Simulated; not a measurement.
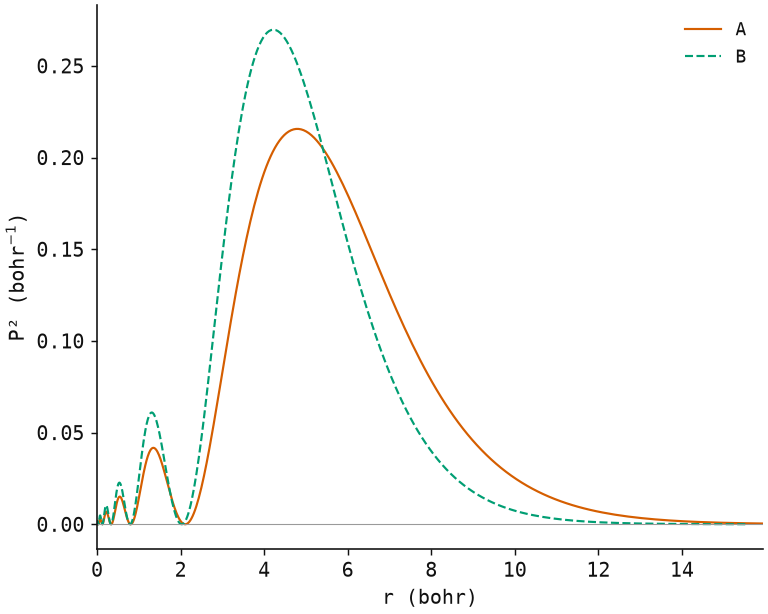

Two nuclei with the same 55 electrons, [Xe] 6s1, were computed: Cs; Z = 55.5 with 55 electrons. Theory: Dirac Kohn-Sham, PBE, spin-unpolarised, spherical densities, finite nucleus (computed with the in-house radial solver).

The plot shows P² of the 6s orbital in both runs (large components where relativistic).

Question: Which curve belongs to which run?

Answer: A is Cs (⟨r⟩ = 5.69 bohr, eigenvalue −2.09 eV); B is Z = 55.5 with 55 electrons (⟨r⟩ = 4.85 bohr, eigenvalue −4.61 eV). The larger nuclear charge pulls the orbital in.

Cost: of two timed runs behind this, the shorter took 0.2 s of wall time and the longer 0.21 s, on one thread (processor not recorded).
